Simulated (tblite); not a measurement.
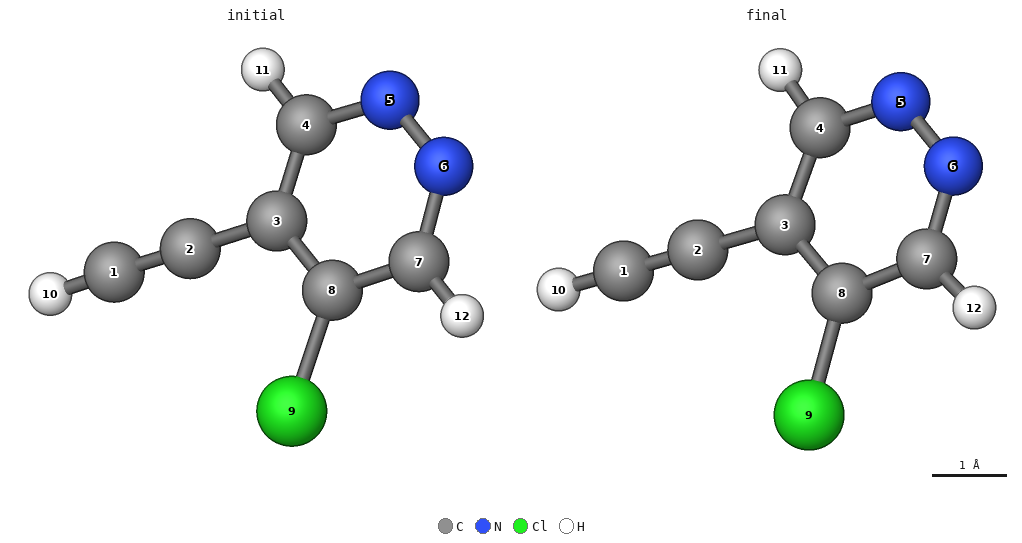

The structure of C6H3ClN2 before (left) and after (right) a relaxation, at one scale.

A ball-and-stick model, seen at a tilt.

These are results of GFN2-xTB geometry optimisation, gas phase in tblite, not measurements. 

Question: Describe what moved and what it gained.

Answer: Over 32 geometry steps the energy falls by 0.315 eV. The largest move after the best rigid fit is that of Cl9, 0.12 Å. By element the largest moves are Cl 0.12 Å, H 0.11 Å, C 0.07 Å, N 0.02 Å. Among the contacts that change: C4–N5 1.359 → 1.312 Å, C1–C2 1.236 → 1.201 Å, C3–C4 1.373 → 1.407 Å, N6–C7 1.344 → 1.317 Å. Bond angles that change, for instance: N6–C7–H12 123.0° → 116.2°, C3–C4–N5 117.9° → 123.2°, N6–C7–C8 117.4° → 122.5°.
